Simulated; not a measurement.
# Molecular dynamics of TaNH$_{4}$Cl$_{2}$OF$_{2}$ (part 1 of 3)

- system: TaNH$_{4}$Cl$_{2}$OF$_{2}$
- method: RKS B3LYP/def2-SVP

It belongs to a series of runs on one base structure; here: dynamics from the highest image of the converged band. Figures and captions count atoms from 1; the log counts them from 0 in places.

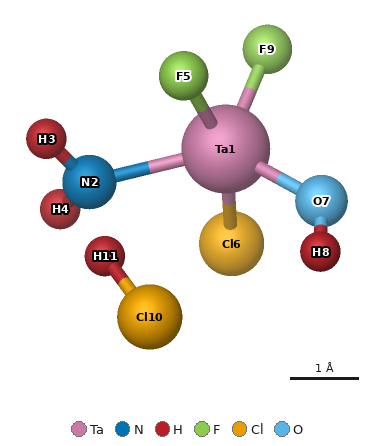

*The starting structure (ball-and-stick view, seen at a tilt; atoms are numbered from 1 in the order of the input). Sticks mark near contacts.*

Input:
```yaml
crystal:
  periodic: [false, false, false]
  atoms:
    - { symbol: Ta, position_ang: [0.05041, -0.107693, 0.054479] }
    - { symbol: "N", position_ang: [2.096919, 0.06015, -0.327796] }
    - { symbol: H, position_ang: [2.730332, -0.03828, 0.467908] }
    - { symbol: H, position_ang: [2.509254, -0.343665, -1.168529] }
    - { symbol: F, position_ang: [0.695982, 0.234708, 1.805204] }
    - { symbol: Cl, position_ang: [-0.064998, -0.641336, -2.2393] }
    - { symbol: O, position_ang: [-1.292013, 1.1969, 0.057135] }
    - { symbol: H, position_ang: [-1.211922, 2.148096, -0.120111] }
    - { symbol: F, position_ang: [-0.679463, -1.738319, 0.583134] }
    - { symbol: Cl, position_ang: [1.380259, 2.842071, -0.65857] }
    - { symbol: H, position_ang: [1.963142, 1.520168, -0.550855] }
basis:
  gaussian: { orbitals: def2-SVP }
hamiltonian:
  xc: b3lyp
md:
  timestep: 0.5
  n_steps: 200
  ensemble: nve
  temperature: 300.0
  initial_velocities: maxwell_boltzmann
  seed: 6147
```

Run on 4 threads of Intel Xeon (Granite Rapids), 32 GiB of memory available, shared host.

Run as:
```bash
dft run input.yaml --threads 4 --pin off --max-ram 5120MiB --backend cpu --events-out ev --progress --plain --runs-dir out
```

What the program printed:
```
Engine: dft, x86_64-unknown-linux-gnu
Functional definition: B3LYP
  parameter a0 = 0.2
  parameter ax = 0.72
  parameter ac = 0.81
  exchange = (1 - a0 - ax)*slater_x + ax*b88_x + a0*exact_x
  correlation = (1 - ac)*vwn_rpa_c + ac*lyp_c
1490 factors; integrals over basis functions are off by at most 3.7e-4 eV
mean field evaluation 1: about -35612.7655 eV, gradient 8.9e1 eV
mean field evaluation 2: about -35477.0418 eV, gradient 2.6e2 eV
mean field evaluation 4: about -35626.9471 eV, gradient 1.8e1 eV
mean field evaluation 8: about -35627.5634 eV, gradient 5.4e-1 eV
mean field evaluation 16: about -35627.6231 eV, gradient 5.4e-4 eV
mean field -35627.62314384 eV, -1309.2910012659 hartree, gradient 4.7e-5 eV, S^2 0.000000; 0 other end points of the search recorded, 0 dependent functions left out
the calculation of the forces begins
reference -35627.62346930 eV, -1309.2910132261 hartree; 42, 42 occupied and 102, 102 virtual orbitals, 1490 factors
md step     0: t =     0.00 fs  T =   300.0 K  F+E_penalty+E_count = -35627.62314384 eV  E_kin = 0.349002 eV  conserved = -35627.27414185 eV  (32 SCF iters)
these checks for a lower state are left out or cut short: starts, cluster_reference, orbital_swaps, neighbouring_geometries, increment
1490 factors; integrals over basis functions are off by at most 3.7e-4 eV
mean field -35627.60895882 eV, -1309.2904799759 hartree, gradient 1.7e-5 eV, S^2 0.000000; 0 other end points of the search recorded, 0 dependent functions left out
the calculation of the forces begins
reference -35627.60928430 eV, -1309.2904919371 hartree; 42, 42 occupied and 102, 102 virtual orbitals, 1490 factors
md step     1: t =     0.50 fs  T =   288.3 K  F+E_penalty+E_count = -35627.60895882 eV  E_kin = 0.335366 eV  conserved = -35627.27359315 eV  (35 SCF iters)
[... from here on the SCF iterations and repeated set-up lines of each step are left out, up to the last step ...]
md step     2: t =     1.00 fs  T =   258.4 K  F+E_penalty+E_count = -35627.57326738 eV  E_kin = 0.300644 eV  conserved = -35627.27262360 eV  (35 SCF iters)
md step     3: t =     1.50 fs  T =   222.7 K  F+E_penalty+E_count = -35627.53067817 eV  E_kin = 0.259027 eV  conserved = -35627.27165089 eV  (35 SCF iters)
md step     4: t =     2.00 fs  T =   193.5 K  F+E_penalty+E_count = -35627.49615853 eV  E_kin = 0.225127 eV  conserved = -35627.27103174 eV  (35 SCF iters)
md step     5: t =     2.50 fs  T =   179.2 K  F+E_penalty+E_count = -35627.47937843 eV  E_kin = 0.208436 eV  conserved = -35627.27094257 eV  (34 SCF iters)
md step     6: t =     3.00 fs  T =   181.0 K  F+E_penalty+E_count = -35627.48185326 eV  E_kin = 0.210523 eV  conserved = -35627.27133036 eV  (34 SCF iters)
md step     7: t =     3.50 fs  T =   194.0 K  F+E_penalty+E_count = -35627.49762597 eV  E_kin = 0.225635 eV  conserved = -35627.27199128 eV  (34 SCF iters)
md step     8: t =     4.00 fs  T =   209.5 K  F+E_penalty+E_count = -35627.51637075 eV  E_kin = 0.243668 eV  conserved = -35627.27270298 eV  (34 SCF iters)
md step     9: t =     4.50 fs  T =   218.1 K  F+E_penalty+E_count = -35627.52699490 eV  E_kin = 0.253716 eV  conserved = -35627.27327906 eV  (34 SCF iters)
md step    10: t =     5.00 fs  T =   212.6 K  F+E_penalty+E_count = -35627.52083240 eV  E_kin = 0.247305 eV  conserved = -35627.27352756 eV  (34 SCF iters)
md step    11: t =     5.50 fs  T =   190.5 K  F+E_penalty+E_count = -35627.49481474 eV  E_kin = 0.221580 eV  conserved = -35627.27323461 eV  (35 SCF iters)
md step    12: t =     6.00 fs  T =   156.7 K  F+E_penalty+E_count = -35627.45456567 eV  E_kin = 0.182243 eV  conserved = -35627.27232237 eV  (35 SCF iters)
md step    13: t =     6.50 fs  T =   123.7 K  F+E_penalty+E_count = -35627.41497806 eV  E_kin = 0.143847 eV  conserved = -35627.27113103 eV  (35 SCF iters)
md step    14: t =     7.00 fs  T =   106.7 K  F+E_penalty+E_count = -35627.39450605 eV  E_kin = 0.124078 eV  conserved = -35627.27042820 eV  (34 SCF iters)
md step    15: t =     7.50 fs  T =   114.2 K  F+E_penalty+E_count = -35627.40367976 eV  E_kin = 0.132857 eV  conserved = -35627.27082274 eV  (35 SCF iters)
md step    16: t =     8.00 fs  T =   141.2 K  F+E_penalty+E_count = -35627.43642351 eV  E_kin = 0.164321 eV  conserved = -35627.27210212 eV  (35 SCF iters)
md step    17: t =     8.50 fs  T =   171.8 K  F+E_penalty+E_count = -35627.47324652 eV  E_kin = 0.199857 eV  conserved = -35627.27338989 eV  (34 SCF iters)
md step    18: t =     9.00 fs  T =   189.3 K  F+E_penalty+E_count = -35627.49409465 eV  E_kin = 0.220163 eV  conserved = -35627.27393179 eV  (34 SCF iters)
md step    19: t =     9.50 fs  T =   185.9 K  F+E_penalty+E_count = -35627.48983073 eV  E_kin = 0.216258 eV  conserved = -35627.27357313 eV  (35 SCF iters)
md step    20: t =    10.00 fs  T =   165.4 K  F+E_penalty+E_count = -35627.46506671 eV  E_kin = 0.192410 eV  conserved = -35627.27265621 eV  (35 SCF iters)
md step    21: t =    10.50 fs  T =   138.9 K  F+E_penalty+E_count = -35627.43331320 eV  E_kin = 0.161620 eV  conserved = -35627.27169336 eV  (34 SCF iters)
md step    22: t =    11.00 fs  T =   118.7 K  F+E_penalty+E_count = -35627.40918488 eV  E_kin = 0.138092 eV  conserved = -35627.27109280 eV  (35 SCF iters)
md step    23: t =    11.50 fs  T =   112.6 K  F+E_penalty+E_count = -35627.40200531 eV  E_kin = 0.131003 eV  conserved = -35627.27100268 eV  (35 SCF iters)
md step    24: t =    12.00 fs  T =   122.1 K  F+E_penalty+E_count = -35627.41330606 eV  E_kin = 0.141987 eV  conserved = -35627.27131873 eV  (35 SCF iters)
md step    25: t =    12.50 fs  T =   143.0 K  F+E_penalty+E_count = -35627.43820742 eV  E_kin = 0.166380 eV  conserved = -35627.27182744 eV  (35 SCF iters)
md step    26: t =    13.00 fs  T =   168.7 K  F+E_penalty+E_count = -35627.46861150 eV  E_kin = 0.196252 eV  conserved = -35627.27235986 eV  (35 SCF iters)
md step    27: t =    13.50 fs  T =   191.8 K  F+E_penalty+E_count = -35627.49595499 eV  E_kin = 0.223126 eV  conserved = -35627.27282937 eV  (35 SCF iters)
md step    28: t =    14.00 fs  T =   206.0 K  F+E_penalty+E_count = -35627.51285363 eV  E_kin = 0.239693 eV  conserved = -35627.27316046 eV  (34 SCF iters)
md step    29: t =    14.50 fs  T =   207.5 K  F+E_penalty+E_count = -35627.51455477 eV  E_kin = 0.241348 eV  conserved = -35627.27320629 eV  (35 SCF iters)
md step    30: t =    15.00 fs  T =   196.4 K  F+E_penalty+E_count = -35627.50123739 eV  E_kin = 0.228452 eV  conserved = -35627.27278583 eV  (35 SCF iters)
md step    31: t =    15.50 fs  T =   179.3 K  F+E_penalty+E_count = -35627.48045304 eV  E_kin = 0.208556 eV  conserved = -35627.27189689 eV  (34 SCF iters)
md step    32: t =    16.00 fs  T =   168.1 K  F+E_penalty+E_count = -35627.46655973 eV  E_kin = 0.195604 eV  conserved = -35627.27095554 eV  (35 SCF iters)
md step    33: t =    16.50 fs  T =   174.9 K  F+E_penalty+E_count = -35627.47408377 eV  E_kin = 0.203422 eV  conserved = -35627.27066169 eV  (35 SCF iters)
md step    34: t =    17.00 fs  T =   202.9 K  F+E_penalty+E_count = -35627.50744997 eV  E_kin = 0.236070 eV  conserved = -35627.27138023 eV  (34 SCF iters)
md step    35: t =    17.50 fs  T =   243.4 K  F+E_penalty+E_count = -35627.55589808 eV  E_kin = 0.283196 eV  conserved = -35627.27270245 eV  (35 SCF iters)
md step    36: t =    18.00 fs  T =   280.0 K  F+E_penalty+E_count = -35627.59953882 eV  E_kin = 0.325734 eV  conserved = -35627.27380451 eV  (34 SCF iters)
md step    37: t =    18.50 fs  T =   298.6 K  F+E_penalty+E_count = -35627.62152835 eV  E_kin = 0.347370 eV  conserved = -35627.27415827 eV  (34 SCF iters)
md step    38: t =    19.00 fs  T =   294.4 K  F+E_penalty+E_count = -35627.61626460 eV  E_kin = 0.342456 eV  conserved = -35627.27380877 eV  (33 SCF iters)
md step    39: t =    19.50 fs  T =   271.7 K  F+E_penalty+E_count = -35627.58919536 eV  E_kin = 0.316053 eV  conserved = -35627.27314276 eV  (35 SCF iters)
md step    40: t =    20.00 fs  T =   239.6 K  F+E_penalty+E_count = -35627.55124647 eV  E_kin = 0.278728 eV  conserved = -35627.27251863 eV  (34 SCF iters)
md step    41: t =    20.50 fs  T =   207.4 K  F+E_penalty+E_count = -35627.51329053 eV  E_kin = 0.241241 eV  conserved = -35627.27204956 eV  (35 SCF iters)
md step    42: t =    21.00 fs  T =   182.5 K  F+E_penalty+E_count = -35627.48398314 eV  E_kin = 0.212325 eV  conserved = -35627.27165855 eV  (35 SCF iters)
md step    43: t =    21.50 fs  T =   171.1 K  F+E_penalty+E_count = -35627.47035364 eV  E_kin = 0.199032 eV  conserved = -35627.27132135 eV  (35 SCF iters)
md step    44: t =    22.00 fs  T =   177.6 K  F+E_penalty+E_count = -35627.47781602 eV  E_kin = 0.206586 eV  conserved = -35627.27123019 eV  (36 SCF iters)
md step    45: t =    22.50 fs  T =   202.7 K  F+E_penalty+E_count = -35627.50741509 eV  E_kin = 0.235770 eV  conserved = -35627.27164557 eV  (35 SCF iters)
md step    46: t =    23.00 fs  T =   240.5 K  F+E_penalty+E_count = -35627.55238896 eV  E_kin = 0.279822 eV  conserved = -35627.27256672 eV  (35 SCF iters)
md step    47: t =    23.50 fs  T =   279.3 K  F+E_penalty+E_count = -35627.59853523 eV  E_kin = 0.324928 eV  conserved = -35627.27360695 eV  (36 SCF iters)
md step    48: t =    24.00 fs  T =   305.9 K  F+E_penalty+E_count = -35627.63008093 eV  E_kin = 0.355871 eV  conserved = -35627.27420955 eV  (35 SCF iters)
md step    49: t =    24.50 fs  T =   312.9 K  F+E_penalty+E_count = -35627.63796825 eV  E_kin = 0.363971 eV  conserved = -35627.27399708 eV  (36 SCF iters)
md step    50: t =    25.00 fs  T =   302.8 K  F+E_penalty+E_count = -35627.62536064 eV  E_kin = 0.352310 eV  conserved = -35627.27305074 eV  (35 SCF iters)
md step    51: t =    25.50 fs  T =   287.3 K  F+E_penalty+E_count = -35627.60615936 eV  E_kin = 0.334178 eV  conserved = -35627.27198156 eV  (35 SCF iters)
md step    52: t =    26.00 fs  T =   278.7 K  F+E_penalty+E_count = -35627.59578400 eV  E_kin = 0.324209 eV  conserved = -35627.27157453 eV  (35 SCF iters)
md step    53: t =    26.50 fs  T =   281.7 K  F+E_penalty+E_count = -35627.59976364 eV  E_kin = 0.327657 eV  conserved = -35627.27210673 eV  (35 SCF iters)
md step    54: t =    27.00 fs  T =   289.5 K  F+E_penalty+E_count = -35627.60980556 eV  E_kin = 0.336744 eV  conserved = -35627.27306188 eV  (35 SCF iters)
md step    55: t =    27.50 fs  T =   290.2 K  F+E_penalty+E_count = -35627.61123014 eV  E_kin = 0.337592 eV  conserved = -35627.27363840 eV  (35 SCF iters)
md step    56: t =    28.00 fs  T =   276.2 K  F+E_penalty+E_count = -35627.59472248 eV  E_kin = 0.321288 eV  conserved = -35627.27343407 eV  (35 SCF iters)
md step    57: t =    28.50 fs  T =   249.2 K  F+E_penalty+E_count = -35627.56257879 eV  E_kin = 0.289948 eV  conserved = -35627.27263055 eV  (33 SCF iters)
md step    58: t =    29.00 fs  T =   218.9 K  F+E_penalty+E_count = -35627.52635173 eV  E_kin = 0.254631 eV  conserved = -35627.27172096 eV  (35 SCF iters)
md step    59: t =    29.50 fs  T =   196.4 K  F+E_penalty+E_count = -35627.49960491 eV  E_kin = 0.228466 eV  conserved = -35627.27113929 eV  (35 SCF iters)
md step    60: t =    30.00 fs  T =   189.3 K  F+E_penalty+E_count = -35627.49128407 eV  E_kin = 0.220244 eV  conserved = -35627.27104024 eV  (35 SCF iters)
md step    61: t =    30.50 fs  T =   199.3 K  F+E_penalty+E_count = -35627.50312530 eV  E_kin = 0.231813 eV  conserved = -35627.27131180 eV  (35 SCF iters)
md step    62: t =    31.00 fs  T =   222.9 K  F+E_penalty+E_count = -35627.53108012 eV  E_kin = 0.259332 eV  conserved = -35627.27174778 eV  (35 SCF iters)
md step    63: t =    31.50 fs  T =   254.5 K  F+E_penalty+E_count = -35627.56832728 eV  E_kin = 0.296114 eV  conserved = -35627.27221294 eV  (35 SCF iters)
md step    64: t =    32.00 fs  T =   287.8 K  F+E_penalty+E_count = -35627.60743874 eV  E_kin = 0.334754 eV  conserved = -35627.27268457 eV  (35 SCF iters)
md step    65: t =    32.50 fs  T =   316.2 K  F+E_penalty+E_count = -35627.64099814 eV  E_kin = 0.367819 eV  conserved = -35627.27317903 eV  (35 SCF iters)
md step    66: t =    33.00 fs  T =   333.5 K  F+E_penalty+E_count = -35627.66166787 eV  E_kin = 0.388026 eV  conserved = -35627.27364147 eV  (35 SCF iters)
md step    67: t =    33.50 fs  T =   334.7 K  F+E_penalty+E_count = -35627.66324916 eV  E_kin = 0.389359 eV  conserved = -35627.27389012 eV  (35 SCF iters)
md step    68: t =    34.00 fs  T =   317.9 K  F+E_penalty+E_count = -35627.64346280 eV  E_kin = 0.369779 eV  conserved = -35627.27368398 eV  (35 SCF iters)
md step    69: t =    34.50 fs  T =   287.4 K  F+E_penalty+E_count = -35627.60728254 eV  E_kin = 0.334345 eV  conserved = -35627.27293782 eV  (35 SCF iters)
md step    70: t =    35.00 fs  T =   254.2 K  F+E_penalty+E_count = -35627.56767857 eV  E_kin = 0.295750 eV  conserved = -35627.27192841 eV  (35 SCF iters)
md step    71: t =    35.50 fs  T =   232.0 K  F+E_penalty+E_count = -35627.54104927 eV  E_kin = 0.269841 eV  conserved = -35627.27120850 eV  (35 SCF iters)
md step    72: t =    36.00 fs  T =   230.1 K  F+E_penalty+E_count = -35627.53889050 eV  E_kin = 0.267694 eV  conserved = -35627.27119603 eV  (35 SCF iters)
md step    73: t =    36.50 fs  T =   249.1 K  F+E_penalty+E_count = -35627.56164595 eV  E_kin = 0.289798 eV  conserved = -35627.27184844 eV  (35 SCF iters)
md step    74: t =    37.00 fs  T =   280.8 K  F+E_penalty+E_count = -35627.59936948 eV  E_kin = 0.326627 eV  conserved = -35627.27274253 eV  (35 SCF iters)
md step    75: t =    37.50 fs  T =   313.5 K  F+E_penalty+E_count = -35627.63809972 eV  E_kin = 0.364700 eV  conserved = -35627.27339983 eV  (35 SCF iters)
md step    76: t =    38.00 fs  T =   338.3 K  F+E_penalty+E_count = -35627.66712643 eV  E_kin = 0.393549 eV  conserved = -35627.27357757 eV  (33 SCF iters)
md step    77: t =    38.50 fs  T =   351.9 K  F+E_penalty+E_count = -35627.68275158 eV  E_kin = 0.409389 eV  conserved = -35627.27336228 eV  (35 SCF iters)
md step    78: t =    39.00 fs  T =   356.0 K  F+E_penalty+E_count = -35627.68719792 eV  E_kin = 0.414184 eV  conserved = -35627.27301434 eV  (35 SCF iters)
md step    79: t =    39.50 fs  T =   354.3 K  F+E_penalty+E_count = -35627.68488683 eV  E_kin = 0.412154 eV  conserved = -35627.27273333 eV  (35 SCF iters)
md step    80: t =    40.00 fs  T =   349.8 K  F+E_penalty+E_count = -35627.67946086 eV  E_kin = 0.406899 eV  conserved = -35627.27256229 eV  (35 SCF iters)
md step    81: t =    40.50 fs  T =   344.3 K  F+E_penalty+E_count = -35627.67301938 eV  E_kin = 0.400563 eV  conserved = -35627.27245684 eV  (35 SCF iters)
md step    82: t =    41.00 fs  T =   339.0 K  F+E_penalty+E_count = -35627.66670940 eV  E_kin = 0.394331 eV  conserved = -35627.27237876 eV  (35 SCF iters)
md step    83: t =    41.50 fs  T =   334.4 K  F+E_penalty+E_count = -35627.66130984 eV  E_kin = 0.388982 eV  conserved = -35627.27232741 eV  (35 SCF iters)
md step    84: t =    42.00 fs  T =   330.9 K  F+E_penalty+E_count = -35627.65730619 eV  E_kin = 0.384995 eV  conserved = -35627.27231121 eV  (35 SCF iters)
md step    85: t =    42.50 fs  T =   328.8 K  F+E_penalty+E_count = -35627.65484369 eV  E_kin = 0.382541 eV  conserved = -35627.27230296 eV  (35 SCF iters)
md step    86: t =    43.00 fs  T =   328.3 K  F+E_penalty+E_count = -35627.65418359 eV  E_kin = 0.381957 eV  conserved = -35627.27222624 eV  (35 SCF iters)
md step    87: t =    43.50 fs  T =   330.8 K  F+E_penalty+E_count = -35627.65680177 eV  E_kin = 0.384789 eV  conserved = -35627.27201235 eV  (35 SCF iters)
md step    88: t =    44.00 fs  T =   339.1 K  F+E_penalty+E_count = -35627.66624920 eV  E_kin = 0.394529 eV  conserved = -35627.27172045 eV  (35 SCF iters)
md step    89: t =    44.50 fs  T =   357.1 K  F+E_penalty+E_count = -35627.68705856 eV  E_kin = 0.415442 eV  conserved = -35627.27161693 eV  (35 SCF iters)
```

Time and hardware: the B3LYP/def2-SVP dynamics run behind this (11 atoms in its input) took 6.7 min (wall time) on 4 threads of Intel Xeon 6975P-C (Granite Rapids). The machine was shared with other jobs. The program was a development build.
